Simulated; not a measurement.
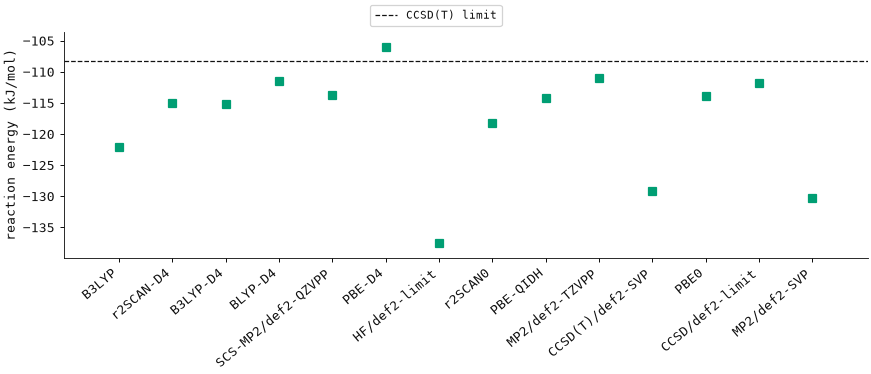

Electronic reaction energy of CH₃BCl₂O (OB(Cl)CCl) + H₂O (O) → BH₂O₂Cl (OB(O)Cl) + CH₃Cl (CCl) (SMILES in brackets) at several levels (functionals in def2-TZVPP unless a basis is named), isolated molecules at PBE0-D4 triple-zeta geometries, minima by their frequencies, no zero-point or thermal terms. The line is frozen-core CCSD(T) at the basis limit (MP2 extrapolated from triple and quadruple zeta, plus CCSD(T) less MP2 in a smaller set). PBE-QIDH holds a correlation term that converges slowly with the basis, so part of the distance to the limit is basis error. No dispersion term is added to B3LYP, r2SCAN0, PBE-QIDH and PBE0. The distance of SCS-MP2/def2-QZVPP, MP2/def2-TZVPP, CCSD(T)/def2-SVP and MP2/def2-SVP to the limit includes basis error. The limit lies 4.1 kJ/mol from CCSD(T)/def2-TZVPP, so the line itself is uncertain by a part of that.

### Which level comes closest to the line (CCSD(T) limit), and which misses most?

Closest PBE-D4 (−106.0 kJ/mol), against −108.3 kJ/mol; farthest HF/def2-limit (−137.4 kJ/mol).

### What range do the values span, the line included?

From −137.4 kJ/mol (HF/def2-limit) to −106.0 kJ/mol (PBE-D4).

Caveats: one conformer of each flexible molecule.
